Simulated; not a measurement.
# What BiCl3 (model cell, started as ReO3 type) distorts into, part 2 of 3

Wanted: the energy along a soft mode of BiCl3 (model cell, started as ReO3 type) and the structure at the end.

DFT PBE, scalar-relativistic, plane waves, PAW.

So far, highest frequency on the path or at a solved wavevector (cm⁻¹): step 2 (response at finite wavevector) 296. Also lowest frequency on the path (cm⁻¹): step 2 -96.9.

The structure was built from a prototype and need not be the compound's stable phase.

**6. Relaxation from the frozen mode**

Starting from the lowest point found, all atoms and the cell are let go, so that strain and other modes of the same symmetry can join in.

input.yaml reads:

```yaml
crystal:
  lattice:
    - [5.4453001121, 0.0, 0.0]
    - [0.0, 5.4453001121, 0.0]
    - [0.0, 0.0, 5.4453001121]
  atoms:
    - { symbol: Bi, position: [0.0, 0.0059994113, 0.0059994113] }
    - { symbol: Cl, position: [0.5, -0.0050820013, -0.0050820013] }
    - { symbol: Cl, position: [0.0, 0.4747970248, -0.0050820013] }
    - { symbol: Cl, position: [0.0, -0.0050820013, 0.4747970248] }
kpoints:
  mp_grid: { grid: [4, 4, 4] }
hamiltonian:
  xc: pbe
scf:
  occupations: { method: fixed }
output:
  forces: true
  stress: true
  eigenvalues: true
relax:
  adjacent_minimum: "off"
  f_tol: 0.002
  max_steps: 120
  cell: { stress_tol: 0.03 }
```

Launch:

```
dft run input.yaml --threads 4 --pin off --max-ram 7168MiB --backend cpu --events-out ev --progress --plain --runs-dir out
```

Numbers of over 12 decimals in the logs are rounded to 6 here.

Log:

```text
[...]
Crystal: 4 atoms, lattice volume = 161.460 Å³
Basis set: ecut = 420 eV, 3119 PW (Γ), exchange–correlation on 80×80×80 points (8 copies of the dense FFT grid, shifted against one another)
Bands: 22, of which v1, the nominal top of the filled ones, is band 18 counted from 1 (17 counted from 0)
Symmetry: 4 space group operations
[...]
k-points: 21 of 64 (time reversal used)
[...]
SCF iter   1: F=—  HF=-15638.673898 eV  |F-HF|=—  |Δ(HF+E_count)|=         —  Δρ=1.27e-3  dr2=6.84e-3  ethr=1.77e-3  ⟨swp⟩=5.2  Hψ=2002  notcnv=0  defer=34
[...]
SCF iter   6: F=-15638.676697 eV  HF=-15638.676697 eV  |F-HF|=1.04e-8  |Δ(HF+E_count)|=   9.19e-8  Δρ=4.20e-6  dr2=3.42e-8  ethr=2.78e-10  ⟨swp⟩=10.9  Hψ=2974  notcnv=0
SCF 1 converged in 6 iterations: F = -15638.676697 eV  dr2 = 3.42e-8
[...]
relax step   1: F+E_penalty+E_count = -15638.67669692 eV  Δ(F+E_penalty+E_count) = +0.000e0 eV  max|allowed force component| = 8.639e-2 eV/Å  Δτ_max = 0.0000 Å  P = +0.795 GPa  Ω = 161.460 Å³  (6 SCF iters, dr2 threshold 1.00e-7 eV, accepted)
Crystal: 4 atoms, lattice volume = 166.800 Å³
Basis set: ecut = 420 eV, 3247 PW (Γ), exchange–correlation on 80×80×80 points (8 copies of the dense FFT grid, shifted against one another)
[...]
iter 1 solved again at ethr=2.42e-5 eV; its pass at ethr=3.10e-3 eV (dr2=8.72e-3 eV) is discarded
[...]
SCF iter   6: F=-15638.695561 eV  HF=-15638.695562 eV  |F-HF|=1.44e-7  |Δ(HF+E_count)|=   5.53e-7  Δρ=4.07e-6  dr2=6.01e-8  ethr=1.11e-9  ⟨swp⟩=9.3  Hψ=2691  notcnv=0
SCF 2 converged in 6 iterations: F = -15638.695561 eV  dr2 = 6.01e-8
[...]
relax step   2: F+E_penalty+E_count = -15638.69556136 eV  Δ(F+E_penalty+E_count) = -1.886e-2 eV  max|allowed force component| = 1.547e-1 eV/Å  Δτ_max = 0.0351 Å  P = -0.179 GPa  Ω = 166.800 Å³  energy of the carried Pulay correction = -3.650e-4 eV  (6 SCF iters, dr2 threshold 4.00e-7 eV, accepted)
Crystal: 4 atoms, lattice volume = 166.668 Å³
[...]
SCF iter   6: F=-15638.704645 eV  HF=-15638.704645 eV  |F-HF|=7.26e-8  |Δ(HF+E_count)|=   7.01e-7  Δρ=7.19e-6  dr2=1.51e-7  ethr=1.11e-9  ⟨swp⟩=10.0  Hψ=2908  notcnv=0
SCF 3 converged in 6 iterations: F = -15638.704645 eV  dr2 = 1.51e-7
relax step   3: F+E_penalty+E_count = -15638.70464486 eV  Δ(F+E_penalty+E_count) = -9.083e-3 eV  max|allowed force component| = 1.238e-1 eV/Å  Δτ_max = 0.0811 Å  P = -0.164 GPa  Ω = 166.668 Å³  energy of the carried Pulay correction = -3.562e-4 eV  (6 SCF iters, dr2 threshold 4.00e-7 eV, accepted)
[...]
relax step   4: F+E_penalty+E_count = -15638.71632802 eV  Δ(F+E_penalty+E_count) = -1.168e-2 eV  max|allowed force component| = 1.061e-1 eV/Å  Δτ_max = 0.0514 Å  P = -0.101 GPa  Ω = 169.234 Å³  energy of the carried Pulay correction = -5.275e-4 eV  (6 SCF iters, dr2 threshold 4.00e-7 eV, accepted)
[...]
relax step   5: F+E_penalty+E_count = -15638.72125956 eV  Δ(F+E_penalty+E_count) = -4.932e-3 eV  max|allowed force component| = 1.701e-2 eV/Å  Δτ_max = 0.0246 Å  P = +0.067 GPa  Ω = 170.714 Å³  energy of the carried Pulay correction = -6.252e-4 eV  (5 SCF iters, dr2 threshold 4.00e-7 eV, accepted)
[...]
relax step   6: F+E_penalty+E_count = -15638.72166990 eV  Δ(F+E_penalty+E_count) = -4.103e-4 eV  max|allowed force component| = 4.411e-2 eV/Å  Δτ_max = 0.0133 Å  P = -0.081 GPa  Ω = 172.077 Å³  energy of the carried Pulay correction = -7.143e-4 eV  (6 SCF iters, dr2 threshold 2.40e-8 eV, accepted)
[...]
relax step   7: F+E_penalty+E_count = -15638.72206979 eV  Δ(F+E_penalty+E_count) = -3.999e-4 eV  max|allowed force component| = 1.286e-3 eV/Å  Δτ_max = 0.0139 Å  P = +0.000 GPa  Ω = 172.704 Å³  energy of the carried Pulay correction = -7.551e-4 eV  (5 SCF iters, dr2 threshold 1.22e-7 eV, accepted)
[...]
relax step   8: F+E_penalty+E_count = -15638.72207856 eV  Δ(F+E_penalty+E_count) = -8.773e-6 eV  max|allowed force component| = 3.085e-3 eV/Å  Δτ_max = 0.0031 Å  P = -0.003 GPa  Ω = 172.770 Å³  energy of the carried Pulay correction = -7.594e-4 eV  (8 SCF iters, accepted)
[...]
relax step   9: F+E_penalty+E_count = -15638.72208544 eV  Δ(F+E_penalty+E_count) = -6.878e-6 eV  max|allowed force component| = 4.409e-4 eV/Å  Δτ_max = 0.0015 Å  P = -0.005 GPa  Ω = 172.794 Å³  energy of the carried Pulay correction = -7.610e-4 eV  (5 SCF iters, dr2 threshold 5.95e-10 eV, accepted)
[...]
SCF iter   7: F=-15638.723002 eV  HF=-15638.723002 eV  |F-HF|=1.82e-12  |Δ(HF+E_count)|=  1.07e-10  Δρ=5.50e-8  dr2=8.41e-12  ethr=1.00e-12  ⟨swp⟩=12.0  Hψ=3717  notcnv=0
SCF 10 converged in 7 iterations: F = -15638.723002 eV  dr2 = 8.41e-12
relax step  10: F+E_penalty+E_count = -15638.72300182 eV  Δ(F+E_penalty+E_count) = -9.164e-4 eV  max|allowed force component| = 4.294e-4 eV/Å  Δτ_max = 0.0000 Å  P = -0.003 GPa  Ω = 172.794 Å³  stress off target by 7.37e-3 GPa  SCF on the basis re-selected at this cell (its energy is not comparable with the rows above)  (7 SCF iters)
basis re-selected at this cell: Δ(F+E_penalty+E_count) = -9.164e-4 eV, ΔP = +0.002 GPa vs the last step (what re-selecting the basis moved, of the pressure what is left beyond the Pulay correction that the steps carried, after the strain that the cell walked since its last selection, with what the two solves' SCF thresholds leave and, on support functions, any second-order correction that the steps lacked; it is no m [...]
SCF converged after 7 iterations
Free energy (F): -15638.723002 eV
[...]
Internal energy: -15638.723002 eV  (E = F + TS)
E sigma→0 (E₀):  -15638.723002 eV
Fermi energy:    -0.139909 eV
[...]
--- Forces (eV/Å), atoms counted from 1 ---
  atom   1  Bi    -0.00000000     0.00031743     0.00031743
  atom   2  Cl     0.00000000     0.00039294     0.00039294
  atom   3  Cl     0.00000000    -0.00028084    -0.00042933
  atom   4  Cl     0.00000000    -0.00042933    -0.00028084
  max |Σ_I F_I| component: 2.01e-7 eV/Å
--- Stress (GPa, compression-positive) ---
       -0.003634       0.000000      -0.000000
        0.000000      -0.002584       0.004784
       -0.000000       0.004784      -0.002584
  P = ⅓ Tr σ = -0.0029 GPa (-0.029 kbar)
--- Band table (eV; the first three rows and the last of 21) ---
  k-point 0: bands = [... 14 lower, -1.3959, -1.3906, -1.3750, -1.2891, 5.0721, 5.1833, 5.6011, 5.6265]
  k-point 1: bands = [... 14 lower, -1.4694, -1.4046, -1.3854, -1.3213, 4.0979, 5.1494, 5.2380, 6.0523]
  k-point 2: bands = [... 14 lower, -1.5165, -1.4164, -1.4035, -1.3399, 2.8300, 5.1208, 5.1393, 6.9406]
  k-point 20: bands = [... 14 lower, -1.0547, -0.9733, -0.9466, -0.1399, 1.8539, 1.9540, 2.0456, 6.9546]
--- Relaxed structure (9 steps of the walk, 9 accepted, 1 SCFs on fresh bases) ---
  F+E_penalty+E_count = -15638.72300182 eV   max|allowed force component| = 4.294e-4 eV/Å   (the final SCF, on the basis selected at the relaxed cell)
  cell:  # Å, volume = 172.7939 Å³
    - [5.397704, 0, 0]
    - [0, 5.661304, 0.194646]
    - [0, 0.194646, 5.661304]
  atoms:
    - { symbol: Bi, position: [0, 0.031949, 0.031949] }
    - { symbol: Cl, position: [0.5, -0.024869, -0.024869] }
    - { symbol: Cl, position: [0, 0.476899, -0.013347] }
    - { symbol: Cl, position: [0, -0.013347, 0.476899] }
```

The job ended after 17 s (4 threads of Arm Neoverse V2, shared host; peak memory 0.45 GiB; 66 s of CPU time).

Step by step:

| step | energy less that of the first step (eV) | largest force component (eV/Å) | pressure (GPa) | volume (Å³) |
| --- | --- | --- | --- | --- |
| 1 | 0.0000 | 0.0864 | 0.80 | 161.46 |
| 2 | -0.0189 | 0.1547 | -0.18 | 166.80 |
| 3 | -0.0279 | 0.1238 | -0.16 | 166.67 |
| 4 | -0.0396 | 0.1061 | -0.10 | 169.23 |
| 5 | -0.0446 | 0.0170 | 0.07 | 170.71 |
| 6 | -0.0450 | 0.0441 | -0.08 | 172.08 |
| 7 | -0.0454 | 0.0013 | 0.00 | 172.70 |
| 8 | -0.0454 | 0.0031 | 0.00 | 172.77 |
| 9 | -0.0454 | 0.0004 | -0.01 | 172.79 |
| 10* | -0.0463 | 0.0004 | 0.00 | 172.79 |

Relaxation steps marked * repeat the geometry before them on a plane-wave basis chosen anew for their cell, so energy and pressure can jump there.

The run keeps the 4 symmetry operations that it works with, so distortions that break them were not tested.

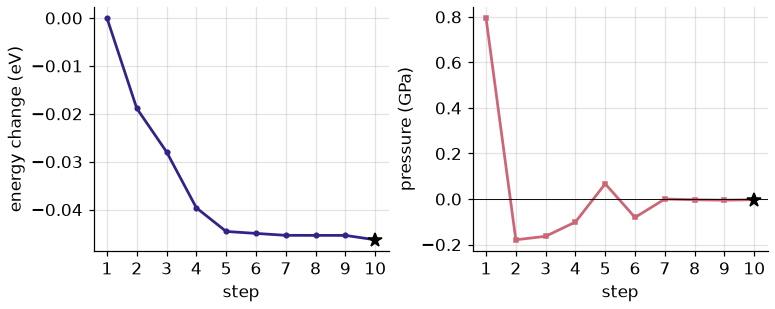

Energy and pressure along the relaxation. Stars mark steps on a basis chosen anew.

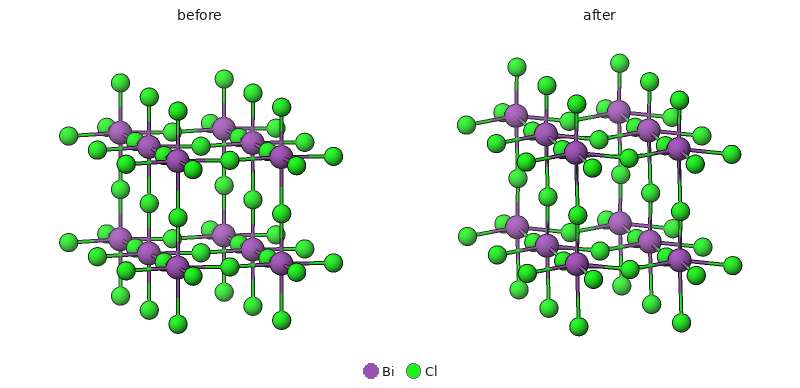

The structure before and after the relaxation, drawn at the same scale.

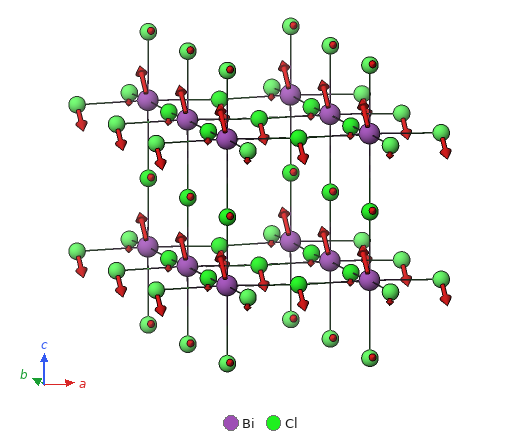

Displacements in the relaxation, exaggerated, measured against the changing cell; the longest in the cell stands for 0.21 Å. 1×2×1 cells are drawn. Some periodic images of atoms are drawn too.

| conventional cell, symmetrised | before | after | change |
| --- | --- | --- | --- |
| a (Å) | 5.445 | 5.398 | -0.9 % |
| b (Å) | 7.701 | 7.731 | +0.4 % |
| c (Å) | 7.701 | 8.282 | +7.5 % |
| volume (Å³/atom) | 40.37 | 43.20 | +7.0 % |

The atoms that moved most (Å, as changes of fractional coordinates times the final cell):

| atom | dx | dy | dz | length |
| --- | --- | --- | --- | --- |
| Bi1 | 0.000 | 0.152 | 0.152 | 0.215 |
| Cl2 | 0.000 | -0.116 | -0.116 | 0.164 |
| Cl4 | 0.000 | -0.046 | 0.010 | 0.048 |
| Cl3 | 0.000 | 0.010 | -0.046 | 0.048 |

This step gave:

| Property | Result |
| --- | --- |
| pressure | -0.002934 GPa |
| gap on the k-mesh | 1.994 eV |
| volume per atom | 43.20 Å³ |

The distorted start has space group Amm2; the relaxation ends in Amm2.

**7. The new phase in its own primitive cell**

The relaxed structure is symmetrised, reduced to its primitive cell and relaxed tightly, as its phonons need.

input.yaml reads:

```yaml
crystal:
  lattice:
    - [5.3977037411, 0.0, 0.0]
    - [0.0, 3.865510812, 4.1407820321]
    - [0.0, -3.865510812, 4.1407820321]
  atoms:
    - { symbol: Bi, position: [0.0, 0.03194917, 0.03194917] }
    - { symbol: Cl, position: [0.5, 0.9751309096, 0.9751309096] }
    - { symbol: Cl, position: [0.0, 0.4768988626, 0.9866534912] }
    - { symbol: Cl, position: [0.0, 0.9866534912, 0.4768988626] }
kpoints:
  mp_grid: { grid: [6, 4, 4] }
hamiltonian:
  xc: pbe
scf:
  occupations: { method: fixed }
output:
  forces: true
  stress: true
  eigenvalues: true
relax:
  adjacent_minimum: "off"
  f_tol: 0.001
  max_steps: 60
  cell: { stress_tol: 0.01 }
```

Log:

```text
[...]
Crystal: 4 atoms, lattice volume = 172.794 Å³
Basis set: ecut = 420 eV, 3391 PW (Γ), exchange–correlation on 80×80×80 points (8 copies of the dense FFT grid, shifted against one another)
Bands: 22, of which v1, the nominal top of the filled ones, is band 18 counted from 1 (17 counted from 0)
Symmetry: 4 space group operations
[...]
k-points: 28 of 96 (time reversal used)
[...]
--- Relaxed structure (8 steps of the walk, 7 accepted, 1 SCFs on fresh bases) ---
[...]
cell:  # Å, volume = 172.5010 Å³
    - [5.408889, 0.0, 0.0]
    - [0.0, 3.850544, 4.141250]
    - [0.0, -3.850544, 4.141250]
  atoms:
    - { symbol: Bi, position: [0.0, 0.029934, 0.029934] }
    - { symbol: Cl, position: [0.5, 0.981598, 0.981598] }
    - { symbol: Cl, position: [0.0, 0.475991, 0.983110] }
    - { symbol: Cl, position: [0.0, 0.983110, 0.475991] }
[key lines of the parts left out:]
SCF converged after 5 iterations
Free energy (F): -15638.734513 eV
Fermi energy:    -0.115606 eV
P = ⅓ Tr σ = 0.0001 GPa (0.001 kbar)
```

The job ended after 21 s (4 threads; peak memory 0.47 GiB).

Relaxation path:

| step | energy less that of the first step (eV) | largest force component (eV/Å) | pressure (GPa) | volume (Å³) |
| --- | --- | --- | --- | --- |
| 1 | 0.0000 | 0.0294 | -0.03 | 172.79 |
| 2 | -0.0006 | 0.0136 | 0.01 | 172.86 |
| 3 | -0.0008 | 0.0057 | 0.00 | 172.99 |
| 4 | -0.0009 | 0.0032 | 0.00 | 172.87 |
| 5 | -0.0009 | 0.0022 | 0.00 | 172.64 |
| 6 | -0.0009 | 0.0266 | -0.04 | 172.60 |
| 7 | -0.0009 | 0.0006 | 0.00 | 172.58 |
| 8 | -0.0009 | 0.0004 | 0.00 | 172.50 |
| 9* | -0.0009 | 0.0004 | 0.00 | 172.50 |

Relaxation steps marked * repeat the geometry before them on a plane-wave basis chosen anew for their cell, so energy and pressure can jump there. Relaxation step 6 was tried and not accepted.

The run keeps the 4 symmetry operations that it works with, so distortions that break them were not tested.

| conventional cell, symmetrised | before | after | change |
| --- | --- | --- | --- |
| a (Å) | 5.398 | 5.409 | +0.2 % |
| b (Å) | 7.731 | 7.701 | -0.4 % |
| c (Å) | 8.282 | 8.282 | +0.0 % |
| volume (Å³/atom) | 43.20 | 43.13 | -0.2 % |

The atoms that moved most (Å, as changes of fractional coordinates times the final cell):

| atom | dx | dy | dz | length |
| --- | --- | --- | --- | --- |
| Cl2 | 0.000 | 0.000 | 0.054 | 0.054 |
| Cl3 | 0.000 | 0.010 | -0.018 | 0.021 |
| Cl4 | 0.000 | -0.010 | -0.018 | 0.021 |
| Bi1 | 0.000 | 0.000 | -0.017 | 0.017 |

Numbers from this step:

```
pressure           : 9.09e-5 GPa
gap on the k-mesh  : 1.928 eV
volume per atom    : 43.13 Å³
direct gap on mesh : 1.928 eV
```

The largest force component left is 0.42 meV/Å and the pressure is 0.000 GPa, within the tolerances set. The cell now holds 43.13 Å³/atom.

[end of part 2 of 3]

[Logs are printed without paths, hosts, clocks, repeated set-up lines and the standing remarks that a program may print on its own settings, such as how far it seeks lower states.]

[Hosts, paths, dates, database ids (printed as entryN), source tags and the programs' standing remarks are cut or masked in the printed files.]
